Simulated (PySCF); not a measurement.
**F3NbO at other levels of theory**

What do other methods print for F3NbO?

Method: each script names its method and basis; program: PySCF 2.14.0.

2 further runs of the same task are left out: 2 that didn't finish.

## 1. The system as given

F3NbO: 5 atoms, charge 0, spin multiplicity 1.

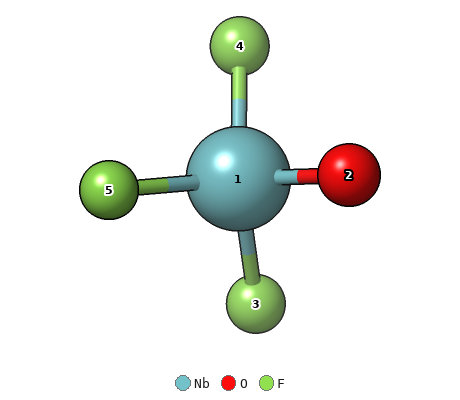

As it starts; niobium teal, oxygen red, fluorine green; atoms are numbered from 1 in the order of the file.

Geometry (Å):

```mol
F3NbO
  3D, bonds by distance, orders not assigned

  5  4  0  0  0  0  0  0  0  0999 V2000
   -0.0259    0.0000    0.0176 Nb  0  0
   -1.4547    0.0000    0.9911 O   0  0
   -0.0632    1.5792   -1.0602 F   0  0
   -0.0632   -1.5792   -1.0602 F   0  0
    1.4769    0.0000    1.2003 F   0  0
  1  2  8  0
  1  3  8  0
  1  4  8  0
  1  5  8  0
M  END
```

## 2. Base script

File input.py:

```python
from pyscf import gto, scf, mp

mol = gto.M(
    atom='Nb -0.0259 0 0.0176; O -1.4547 0 0.9911; F -0.0632 1.5792 -1.0602; F -0.0632 -1.5792 -1.0602; F 1.4769 0 1.2003',
    basis='sbkjc',
    ecp={'Nb': 'sbkjc', 'O': 'sbkjc', 'F': 'sbkjc'},
    charge=0,
    spin=0,
    symmetry=True,
    verbose=4,
)
mf = scf.RHF(mol)
mf.level_shift = 0.3
mf.kernel()
mp.MP2(mf).kernel()
mf.dip_moment()
print('orbital energies (hartree):', mf.mo_energy[..., max(0, mol.nelec[1]-3):mol.nelec[0]+3].round(4))
```

Run with:

```bash
$ OMP_NUM_THREADS=1 python input.py
```

The program printed, cut to the lines that bear on the results:

```text
[lines on the frontier levels of each cycle are left out]
PySCF version 2.14.0

[INPUT] verbose = 4
[INPUT] num. atoms = 5
[INPUT] num. electrons = 40
[INPUT] charge = 0
[INPUT] spin (= nelec alpha-beta = 2S) = 0
[INPUT] symmetry True subgroup None
[INPUT] Mole.unit = angstrom
[INPUT] Symbol           X                Y                Z      unit          X                Y                Z       unit  Magmom
[INPUT]  1 Nb    -0.025900000000   0.000000000000   0.017600000000 AA   -0.048943906626   0.000000000000   0.033259179792 Bohr   0.0
[INPUT]  2 O     -1.454700000000   0.000000000000   0.991100000000 AA   -2.748984593405   0.000000000000   1.872907562056 Bohr   0.0
[INPUT]  3 F     -0.063200000000   1.579200000000  -1.060200000000 AA   -0.119430691073   2.984255495913  -2.003487637264 Bohr   0.0
[INPUT]  4 F     -0.063200000000  -1.579200000000  -1.060200000000 AA   -0.119430691073  -2.984255495913  -2.003487637264 Bohr   0.0
[INPUT]  5 F      1.476900000000   0.000000000000   1.200300000000 AA    2.790936513370   0.000000000000   2.268238267315 Bohr   0.0

nuclear repulsion = 146.733400416071
point group symmetry = Cs
symmetry origin: [-1.35513255e-02  1.16865582e-17  9.18755004e-03]
symmetry axis x: [0.56305524 0.         0.82641926]
symmetry axis y: [ 0.82641926  0.         -0.56305524]
symmetry axis z: [ 0. -1.  0.]
num. orbitals of irrep A' = 41
num. orbitals of irrep A" = 22
number of shells = 27
number of NR pGTOs = 121
number of NR cGTOs = 63
basis = sbkjc
ecp = {'Nb': 'sbkjc', 'O': 'sbkjc', 'F': 'sbkjc'}

******** <class 'pyscf.scf.hf_symm.SymAdaptedRHF'> ********
method = SymAdaptedRHF
initial guess = minao
damping factor = 0
level_shift factor = 0.3
DIIS = <class 'pyscf.scf.diis.CDIIS'>
diis_start_cycle = 1
diis_space = 8
diis_damp = 0
SCF conv_tol = 1e-09
SCF conv_tol_grad = None
SCF max_cycles = 50
direct_scf = True
direct_scf_tol = 1e-13
Freeze 0 electrons in irreps []
    40 free electrons in irreps A' A"
Set gradient conv threshold to 3.16228e-05
Initial guess from minao.
init E= -132.101229387993
cycle= 1 E= -142.805363719466  delta_E= -10.7  |g|= 1.57  |ddm|= 5.89
cycle= 2 E= -143.266065681047  delta_E= -0.461  |g|= 1.35  |ddm|= 2.31
cycle= 3 E= -143.60057207999  delta_E= -0.335  |g|= 0.261  |ddm|= 0.645
cycle= 4 E= -143.615970562954  delta_E= -0.0154  |g|= 0.0768  |ddm|= 0.179
cycle= 5 E= -143.617799764896  delta_E= -0.00183  |g|= 0.0173  |ddm|= 0.0637
cycle= 6 E= -143.617974630581  delta_E= -0.000175  |g|= 0.0066  |ddm|= 0.0267
cycle= 7 E= -143.618004216708  delta_E= -2.96e-05  |g|= 0.00256  |ddm|= 0.012
cycle= 8 E= -143.618009690524  delta_E= -5.47e-06  |g|= 0.00114  |ddm|= 0.00509
cycle= 9 E= -143.618011089085  delta_E= -1.4e-06  |g|= 0.000496  |ddm|= 0.00267
cycle= 10 E= -143.618011445176  delta_E= -3.56e-07  |g|= 0.000231  |ddm|= 0.00128
cycle= 11 E= -143.618011542964  delta_E= -9.78e-08  |g|= 0.000102  |ddm|= 0.000777
cycle= 12 E= -143.618011559939  delta_E= -1.7e-08  |g|= 4.57e-05  |ddm|= 0.000338
cycle= 13 E= -143.618011562689  delta_E= -2.75e-09  |g|= 1.86e-05  |ddm|= 0.000137
cycle= 14 E= -143.618011563076  delta_E= -3.86e-10  |g|= 6.49e-06  |ddm|= 4.87e-05
Extra cycle  E= -143.618011563113  delta_E= -3.79e-11  |g|= 5.31e-06  |ddm|= 1.21e-05
converged SCF energy = -143.618011563113

******** <class 'pyscf.mp.mp2.RMP2'> ********
nocc = 20, nmo = 63
E(RMP2) = -144.381340950445  E_corr = -0.76332938733198
E(SCS-RMP2) = -144.334517694292  E_corr = -0.716506131178636
E_corr(same-spin) = -0.230179769561239
E_corr(oppo-spin) = -0.533149617770741
Dipole moment(X, Y, Z, Debye):  0.86290,  0.00000, -0.58871
orbital energies (hartree): [-0.5878 -0.5653 -0.5653 -0.0186 -0.0186  0.0363]
```

It took 2.4 s on 1 thread of Arm Neoverse N1, shared host; peak memory 0.15 GiB.

Base result: E(SCF) = -143.618012 Eh, 14 cycles, E(MP2) − E(SCF) = -0.76333 Eh, μ = 1.04 D (of the SCF density).

## 3. ROHF

Variant 1 changes SCF type: RHF → ROHF.

Edit input.py of step 2 so:

```diff
@@ -11,3 +11,3 @@
 )
-mf = scf.RHF(mol)
+mf = scf.ROHF(mol)
 mf.level_shift = 0.3
```

Run with:

```bash
$ OMP_NUM_THREADS=1 python input.py
```

The program printed, cut to the lines that bear on the results:

```text
[lines on the frontier levels of each cycle are left out]
[... 30 set-up lines left out, the same as in an earlier log ...]
******** <class 'pyscf.scf.hf_symm.SymAdaptedROHF'> ********
method = SymAdaptedROHF
[... 12 set-up lines left out, the same as in an earlier log ...]
num. doubly occ = 20  num. singly occ = 0
[... 3 set-up lines left out, the same as in an earlier log ...]
init E= -132.101229387993
cycle= 1 E= -142.805363719466  delta_E= -10.7  |g|= 1.57  |ddm|= 4.16
cycle= 2 E= -143.266065681047  delta_E= -0.461  |g|= 1.35  |ddm|= 1.63
cycle= 3 E= -143.60057207999  delta_E= -0.335  |g|= 0.261  |ddm|= 0.456
cycle= 4 E= -143.615970562954  delta_E= -0.0154  |g|= 0.0768  |ddm|= 0.126
cycle= 5 E= -143.617799764896  delta_E= -0.00183  |g|= 0.0173  |ddm|= 0.0451
cycle= 6 E= -143.617974630581  delta_E= -0.000175  |g|= 0.0066  |ddm|= 0.0189
cycle= 7 E= -143.618004216708  delta_E= -2.96e-05  |g|= 0.00256  |ddm|= 0.00847
cycle= 8 E= -143.618009690523  delta_E= -5.47e-06  |g|= 0.00114  |ddm|= 0.0036
cycle= 9 E= -143.618011089084  delta_E= -1.4e-06  |g|= 0.000496  |ddm|= 0.00189
cycle= 10 E= -143.618011445177  delta_E= -3.56e-07  |g|= 0.000231  |ddm|= 0.000906
cycle= 11 E= -143.618011542963  delta_E= -9.78e-08  |g|= 0.000102  |ddm|= 0.000549
cycle= 12 E= -143.618011559939  delta_E= -1.7e-08  |g|= 4.57e-05  |ddm|= 0.000239
cycle= 13 E= -143.61801156269  delta_E= -2.75e-09  |g|= 1.86e-05  |ddm|= 9.65e-05
cycle= 14 E= -143.618011563075  delta_E= -3.85e-10  |g|= 6.49e-06  |ddm|= 3.45e-05
Extra cycle  E= -143.618011563113  delta_E= -3.75e-11  |g|= 5.31e-06  |ddm|= 8.58e-06
converged SCF energy = -143.618011563113

WARN: RMP2 method does not support ROHF method. ROHF object is converted to UHF object and UMP2 method is called.

******** <class 'pyscf.mp.ump2.UMP2'> ********
nocc = (np.int64(20), np.int64(20)), nmo = (63, 63)
E(UMP2) = -144.381340950445  E_corr = -0.763329387332006
E(SCS-UMP2) = -144.334517694291  E_corr = -0.71650613117866
E_corr(same-spin) = -0.230179769561247
E_corr(oppo-spin) = -0.533149617770759
Dipole moment(X, Y, Z, Debye):  0.86290,  0.00000, -0.58871
orbital energies (hartree): [-0.5878 -0.5653 -0.5653 -0.0186 -0.0186  0.0363]
```

It took 2.8 s on 1 thread of Arm Neoverse N1, shared host; peak memory 0.16 GiB.

Result: E(SCF) = -143.618012 Eh (no change), 14 cycles, E(MP2) − E(SCF) = -0.76333 Eh, μ = 1.04 D (of the SCF density).

## 4. Polarisability

Variant 2 changes step after the SCF: mp2 → polarizability.

Edit input.py of step 2 so:

```diff
@@ -1,2 +1,3 @@
-from pyscf import gto, scf, mp
+from pyscf import gto, scf
+from pyscf.prop.polarizability import rhf as pol
 
@@ -14,3 +15,4 @@
 mf.kernel()
-mp.MP2(mf).kernel()
+print('polarizability (a.u.)')
+print(pol.Polarizability(mf).polarizability().round(4))
 mf.dip_moment()
```

Run with:

```bash
$ OMP_NUM_THREADS=1 python input.py
```

The program printed, cut to the lines that bear on the results:

```text
[lines on the frontier levels of each cycle are left out]
[... 48 set-up lines left out, the same as in an earlier log ...]
init E= -132.101229387993
cycle= 1 E= -142.805363719466  delta_E= -10.7  |g|= 1.57  |ddm|= 5.89
cycle= 2 E= -143.266065681047  delta_E= -0.461  |g|= 1.35  |ddm|= 2.31
cycle= 3 E= -143.60057207999  delta_E= -0.335  |g|= 0.261  |ddm|= 0.645
cycle= 4 E= -143.615970562954  delta_E= -0.0154  |g|= 0.0768  |ddm|= 0.179
cycle= 5 E= -143.617799764896  delta_E= -0.00183  |g|= 0.0173  |ddm|= 0.0637
cycle= 6 E= -143.617974630581  delta_E= -0.000175  |g|= 0.0066  |ddm|= 0.0267
cycle= 7 E= -143.618004216708  delta_E= -2.96e-05  |g|= 0.00256  |ddm|= 0.012
cycle= 8 E= -143.618009690524  delta_E= -5.47e-06  |g|= 0.00114  |ddm|= 0.00509
cycle= 9 E= -143.618011089085  delta_E= -1.4e-06  |g|= 0.000496  |ddm|= 0.00267
cycle= 10 E= -143.618011445176  delta_E= -3.56e-07  |g|= 0.000231  |ddm|= 0.00128
cycle= 11 E= -143.618011542964  delta_E= -9.78e-08  |g|= 0.000102  |ddm|= 0.000777
cycle= 12 E= -143.618011559939  delta_E= -1.7e-08  |g|= 4.57e-05  |ddm|= 0.000338
cycle= 13 E= -143.618011562689  delta_E= -2.75e-09  |g|= 1.86e-05  |ddm|= 0.000137
cycle= 14 E= -143.618011563076  delta_E= -3.86e-10  |g|= 6.49e-06  |ddm|= 4.87e-05
Extra cycle  E= -143.618011563113  delta_E= -3.79e-11  |g|= 5.31e-06  |ddm|= 1.21e-05
converged SCF energy = -143.618011563113
polarizability (a.u.)
Isotropic polarizability 29.6443272637
Polarizability anisotropy 5.72201332858
[[33.0238 -0.     -4.4978]
 [-0.     26.4223  0.    ]
 [-4.4978  0.     29.4869]]
Dipole moment(X, Y, Z, Debye):  0.86290,  0.00000, -0.58871
orbital energies (hartree): [-0.5878 -0.5653 -0.5653 -0.0186 -0.0186  0.0363]
```

Wall time 2.5 s (1 thread of Arm Neoverse N1, shared host).

This run: E(SCF) = -143.618012 Eh (no change), 14 cycles, μ = 1.04 D, α(xx, yy, zz) = 33.0, 26.4, 29.5 bohr³.

(Continued in part 2 of 2.)
